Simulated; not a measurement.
# States layer by layer in La/Cu(110)

The density of states of La/Cu(110), projected onto the atoms of each layer (PBE, 6 × 6 k-points in the plane). Symbols along the top name the layers, the dashed line is the Fermi level. The brightest or darkest 1 % of values share one colour.

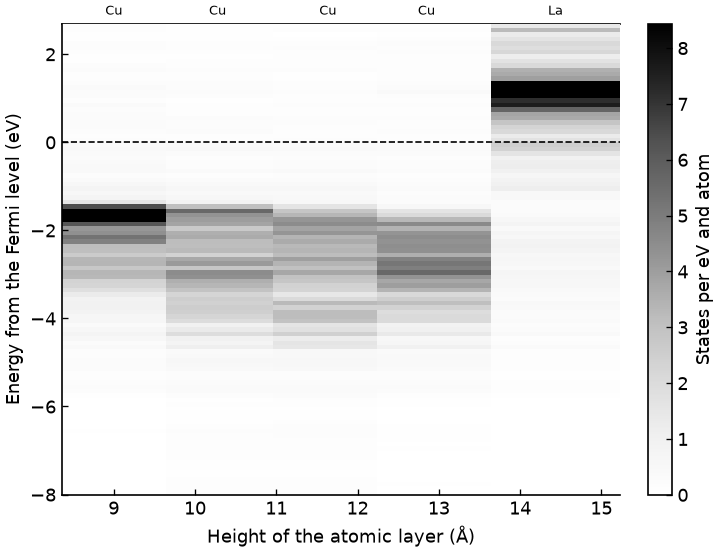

Within 1 eV of the Fermi level the La layer at 14.4 Å (one atom a cell, where full layers have four) has the most states, 2.59 per eV and atom, and the Cu layer at 12.8 Å the fewest, 0.23. There is one La atom to 36.9 Å² of surface. La sits on the upper face alone, in hollows; whether it would rather sit elsewhere isn't told here. The lower face is bare. Only some of the empty bands were computed, so the map stops below the last of them and may lack states near its top.

Cost of the run (relaxation of atoms and DOS, PBE, LaCu16, 17 atoms, k-mesh 6×6×1, cutoff 420 eV): 15 min of wall time on 4 threads of Intel Xeon Platinum 8259CL at 2.50GHz (Skylake/Cascade Lake), shared host.
